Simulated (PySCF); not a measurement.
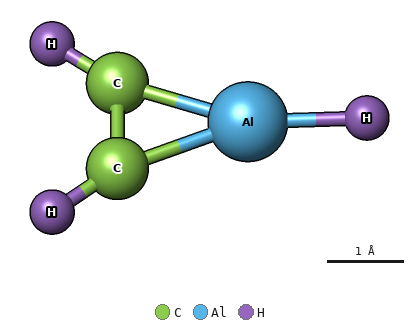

Figure 1. The structure (ball-and-stick view, seen at a tilt). Sticks mark near contacts. Bond lengths as drawn: Al–C 1.85 Å, Al–H 1.57 Å, C–C 1.37 Å and C–H 1.09 Å.

## Single-point calculation of C₂H₃Al

- system: C₂H₃Al
- method: RKS wB97M-V/def2-TZVPP, density fitting (PySCF 2.14.0)

The geometry comes from this level: PBE0-D4/def2-TZVP.

### The input
```python
import json, numpy as np
from pyscf import gto, scf, dft, mp, cc
EV, BOHR = 27.211386245988, 0.529177210903
mol = gto.M(atom="""
C 0.282938 0.295591 0.619753
C 0.501451 0.169488 -0.723712
Al -1.042825 -0.707814 -0.197137
H -2.350838 -1.564938 -0.329507
H 1.325298 0.578037 -1.306311
H 0.893676 0.827130 1.347419
""", basis="def2-tzvpp", charge=0, spin=0, max_memory=4335, verbose=0)
def mean_field(mol, dm=None):
    mf = dft.RKS(mol, xc="wb97m-v").density_fit()
    mf.conv_tol = 1e-9; mf.grids.level = 4
    mf.kernel(dm0=dm)
    if not mf.converged: mf = mf.newton().run(mf.mo_coeff, mf.mo_occ)
    assert mf.converged
    return mf
def d4(mol):
    return 0.0, np.zeros((6, 3))
def energy_and_gradient(mol, dm=None):
    mf = mean_field(mol, dm); e, g = d4(mol)
    return mf, (mf.e_tot + e) * EV, (mf.nuc_grad_method().kernel()[:6] + g) * EV / BOHR
out = {}
mf = mean_field(mol); e = d4(mol)[0]
out.update(energy=(mf.e_tot + e) * EV, converged=True, dispersion=e * EV)
out['s2'] = mf.spin_square()[0]; out['nelec'] = mol.nelec
print(f"Total energy {out['energy']:.6f} eV, <S^2> {out['s2']:.4f}")
json.dump(out, open("out.json", "w"), default=float)
```

Command:
```bash
OMP_NUM_THREADS=2 python run.py
```

### Output
```
Total energy -8716.852727 eV, <S^2> 0.0000
```

### Results in brief

- outcome: converged
- total energy: −8716.8527 eV
- hardware: 2 threads of Arm Neoverse V1, 23 GiB of memory available, shared host
- wall time: 2.3 min (CPU time 4.6 min)
- peak memory: 0.78 GiB
